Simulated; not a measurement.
# BNH2O (SMILES BN=O): the electronic atomisation energy, rung by rung

BNH2O: 5 atoms, total charge 0, spin state singlet. SMILES: `BN=O`. The shape is that of a GFN2-xTB optimisation.

Each level gives the electronic atomisation energy (eV). The values are calculated. Electronic energies at fixed atoms, without zero-point motion or spin-orbit coupling.

```json
{"level": "revPBE/STO-3G", "kind": "GGA", "program": "unnamed code", "value (eV)": "20.46", "less FCI/STO-3G": "+4.44", "CPU time (all runs)": "1.6 s"}
{"level": "PBE0/STO-3G", "kind": "global hybrid", "program": "unnamed code", "value (eV)": "19.77", "less FCI/STO-3G": "+3.75", "CPU time (all runs)": "1.5 s"}
{"level": "HSE06/STO-3G", "kind": "range-separated hybrid", "program": "unnamed code", "value (eV)": "19.81", "less FCI/STO-3G": "+3.79", "CPU time (all runs)": "2.1 s"}
{"level": "B2PLYP/STO-3G", "kind": "double hybrid", "program": "unnamed code", "value (eV)": "18.21", "less FCI/STO-3G": "+2.19", "CPU time (all runs)": "1.9 s"}
{"level": "RPA@PBE/STO-3G", "kind": "RPA", "program": "unnamed code", "value (eV)": "15.43", "less FCI/STO-3G": "-0.59", "CPU time (all runs)": "2.4 s"}
{"level": "MP2/STO-3G", "kind": "perturbation theory", "program": "unnamed code", "value (eV)": "15.45", "less FCI/STO-3G": "-0.57", "CPU time (all runs)": "0.21 s"}
{"level": "CCSD(T)/STO-3G", "kind": "coupled cluster or CI", "program": "unnamed code", "value (eV)": "15.98", "less FCI/STO-3G": "-0.04", "CPU time (all runs)": "0.4 s"}
{"level": "FCI/STO-3G", "kind": "exact in the basis", "program": "unnamed code", "value (eV)": "16.02", "less FCI/STO-3G": "0.00", "CPU time (all runs)": "69 s"}
```

FCI/STO-3G is exact within its basis and frozen core, so for wave-function methods in that basis the difference is their error; functionals converge differently with the basis, so for them it is only a difference. The values span 15.43 to 20.46 eV. All rows use very small basis sets, so none should be taken for the real molecule's value. Times are those of the runs behind each value, whatever else they computed, on shared processors: orders of magnitude only.

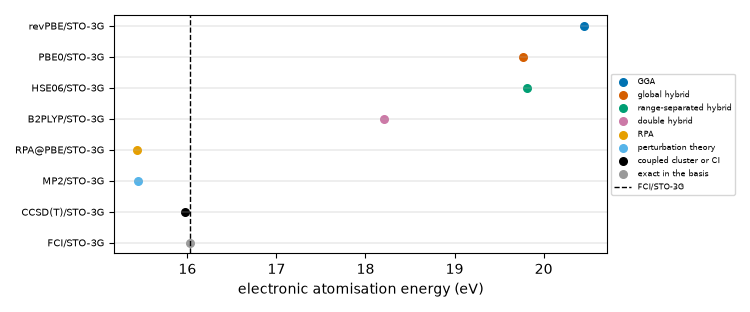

The values of the table, level by level.

Hardware used for the timed runs behind this: one thread of Arm Neoverse V1. The hosts were shared with other jobs. The program was a development build.
